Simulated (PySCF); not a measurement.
## Electronic structure of C$_{5}$H$_{8}$FNSi in real space

The calculation's input:

```
{"job": {"xc": "wB97X-D", "basis": "pcSseg-1", "solvent": "chloroform", "kind": "nmr", "pop": true}, "charge": 0, "multiplicity": 1}
N     -3.147182    -1.612072    -0.286884
C     -2.135528    -1.132449     0.007822
C     -0.852574    -0.526033     0.347518
C      0.347527    -1.290509    -0.258978
Si     1.756451    -0.011208    -0.256227
C      0.621935     1.451809     0.262977
F      0.708964     1.587925     1.646279
C     -0.768797     0.950957    -0.086541
H     -0.767552    -0.543772     1.447798
H      0.564015    -2.215009     0.295243
H      0.119370    -1.580812    -1.297546
H      2.827275    -0.262119     0.749392
H      2.355931     0.171653    -1.612079
H      0.827945     2.433435    -0.192476
H     -1.544484     1.563306     0.399555
H     -0.920895     1.023842    -1.177264
```

Run with:

```sh
OMP_NUM_THREADS=1 python ens_run.py task.json out
```

Geometry: PBE0-D3(BJ)/def2-SVP.

Level of theory: PySCF, wB97X-D/pcSseg-1, SCF density, in a chloroform solvent model, non-relativistic.

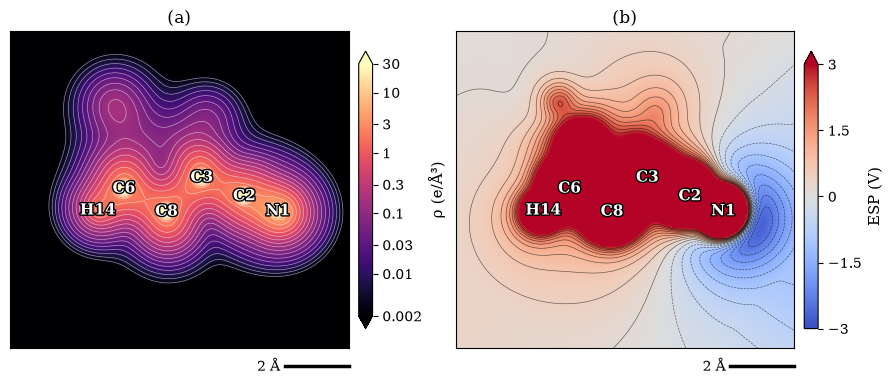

Figure 1. (a) total electron density; (b) molecular electrostatic potential on the plane of atoms C3, C8 and C6.

What do the fields say about this system?

Answer. Atoms in the plane: N, C and H. C–N (1.16 Å): ρ at the midpoint is about 3.5 e/Å³. C–C (1.46 Å): the density is about 1.8 e/Å³ at the midpoint. C–H (1.10 Å): ρ at the midpoint is about 2 e/Å³. C–C (1.52 Å): ρ at the midpoint is about 1.7 e/Å³. In this plane, outside the dense part of the molecule, the potential is most negative (−2.7 V) near N1.

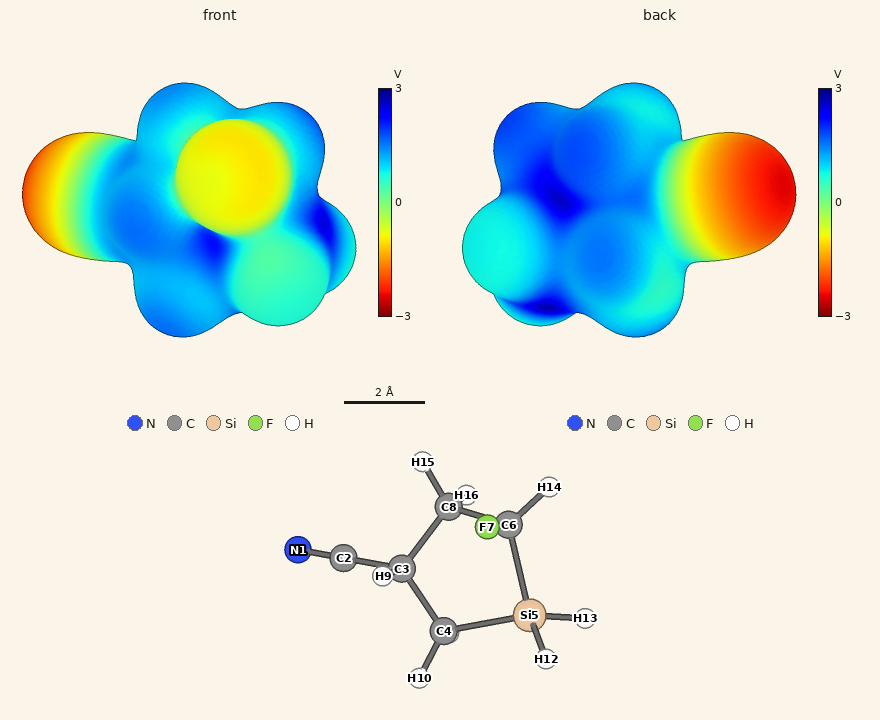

Figure 2. The molecular electrostatic potential painted on the density surface at 0.004 e/bohr³, seen from the front and from behind; the colour scale runs from red (negative) to blue (positive). The bare structure is drawn below in the same view.

Where is the surface potential most negative and most positive?

Answer. The most negative region (about −2.4 V) lies over N1, the most positive (about +2.5 V) over Si5. N1 is a likely acceptor of a hydrogen bond.

Time and hardware: the wB97X-D/pcSseg-1 NMR shielding run behind this (16 atoms in its input) took 1.7 min on one thread of Intel Xeon at 2.5 GHz, with a peak memory of 1.1 GiB. The host was shared with other jobs.
